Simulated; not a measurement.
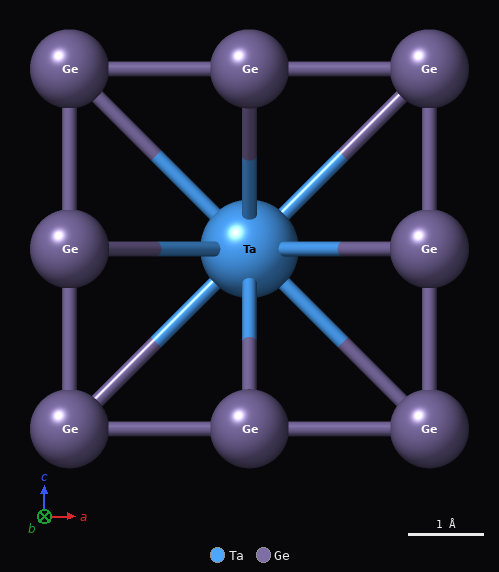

Crystalline TaGe$_{4}$ (a generated structure, set up in Pm-3m) (coarse preliminary run), before the relaxation. The picture is a ball-and-stick view of the cell of the calculation, seen along the b axis.

Level of theory: DFT PBE, scalar-relativistic, plane waves, PAW.

Input file:
```yaml
crystal:
  lattice:
    - [4.83437844, 0.0, 0.0]
    - [0.0, 4.83437844, 0.0]
    - [0.0, 0.0, 4.83437844]
  atoms:
    - { symbol: Ta, position: [0.5, 0.5, 0.5] }
    - { symbol: Ge, position: [0.5, 0.0, 0.0] }
    - { symbol: Ge, position: [0.0, 0.5, 0.0] }
    - { symbol: Ge, position: [0.0, 0.0, 0.5] }
    - { symbol: Ge, position: [0.0, 0.0, 0.0] }
basis:
  ecutwfc: 420
kpoints:
  mp_grid: { grid: [4, 4, 4] }
hamiltonian:
  xc: pbe
scf:
  occupations: { method: gaussian, width: 0.1 }
  lower_state_search: "off"
output:
  forces: true
  stress: true
  eigenvalues: true
relax:
  adjacent_minimum: "off"
  f_tol: 0.04
  max_steps: 70
  cell: { stress_tol: 0.4 }
```

Run as
```bash
dft run input.yaml --threads 1 --pin off --max-ram 2560MiB --backend cpu --events-out ev --progress --plain --runs-dir out
```

### Where does the relaxation end?

Over 1 accepted move (2 points after the start) the energy falls by 1.9 meV per atom. All forces vanish by symmetry, so only the cell relaxes. The pressure goes from −1.32 to −0.13 GPa. The SCF was repeated once at an unchanged geometry on a basis and grid sized afresh for the cell, which shifted the energy by 0.1 meV per atom at most. The atoms keep their places relative to the cell (all moves are under 0.005 Å). Cell: a = b = c 4.834 → 4.805 Å (−0.6 %). Volume −1.8 %. Near-neighbour distances that change, for instance: Ta1–Ge2 3.418 → 3.398 Å, Ge2–Ge5 2.417 → 2.403 Å. The space group stays Pm-3m (No. 221). The run took 11 s on 1 thread of Arm Neoverse V2, with other jobs on the host, peak memory 0.38 GiB.

Final geometry:

```
Ta Ge
1.0
     4.80512    0.00000    0.00000
     0.00000    4.80512    0.00000
     0.00000    0.00000    4.80512
Ta Ge
1 4
Direct
  0.50000 0.50000 0.50000
  0.50000 0.00000 0.00000
  0.00000 0.50000 0.00000
  0.00000 0.00000 0.50000
  0.00000 0.00000 0.00000
```
